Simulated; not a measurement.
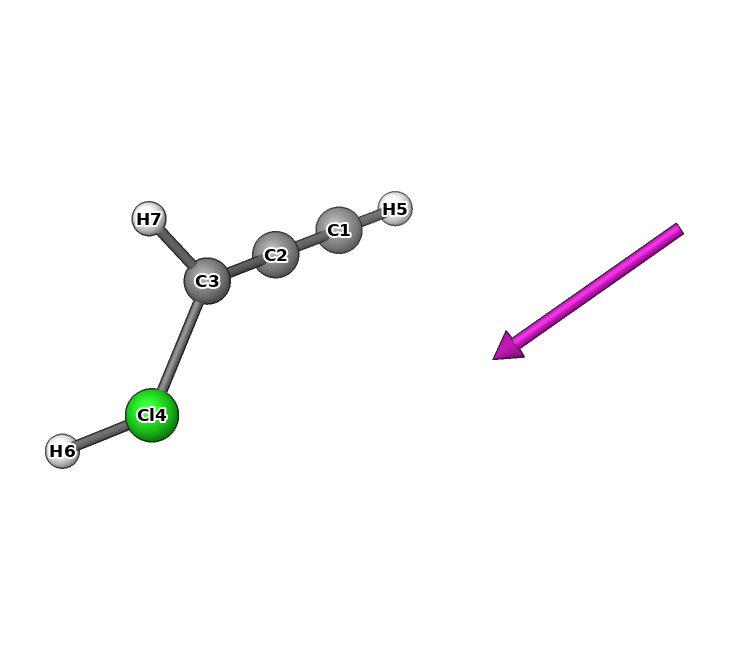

The arrow beside the molecule shows the direction of the dipole moment, from the negative to the positive end (its length means nothing). The geometry was computed by an optimisation with PBE-D4/def2-SVP. No frequency run is at hand to confirm it as a minimum. Level of theory: RKS PBE-D4/def2-SVP.

**Estimate the dipole moment.**

1.84 D; it points from the side of H5 to the side of H6 (the outermost atoms at the two ends).

The run behind this (7 atoms in its input) needed 13 s (wall time) on 2 threads of Arm Neoverse V1. The host was shared, so the time is rough. The program was a development build.
